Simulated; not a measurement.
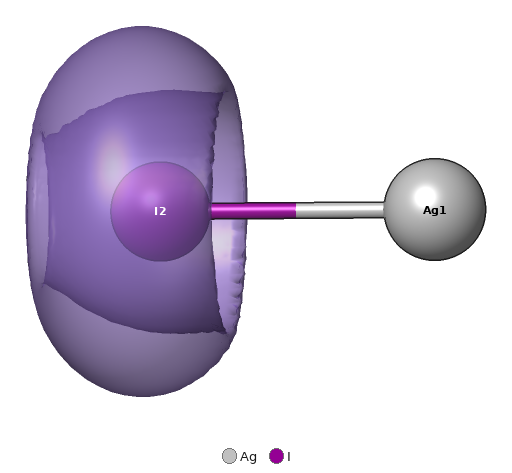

The picture shows: AgI (SMILES [Ag][I]). Isosurface of the ELF at 0.75 (purple), seen from one side. Core shells and regions of very low density are left out.

Geometry: PBE0-D4/def2-TZVP; core potentials replace the inner electrons of Ag and I.

Method: RKS PBE0-D4/def2-TZVPP.

```yaml
atoms:
  - { symbol: Ag, position_ang: [0.0000, 0.0000, -0.0104] }
  - { symbol: I, position_ang: [0.0000, 0.0000, 2.5550] }
```

Q: Describe the localisation domains.

A: At this value the surface marks out one ring or bowl of non-bonding electrons around I.

Values along some short contacts:
Ag–I (2.57 Å): the ELF peaks at about 0.55 in the valence shell of I, 1.1 Å from its nucleus, and is about 0.40 at the midpoint.

Timing: the PBE0-D4/def2-TZVPP single point behind this (2 atoms in its input) needed 0.8 s (wall time) on 4 threads of Intel Xeon Platinum 8259CL. The host was shared with other jobs. The program was a development build.
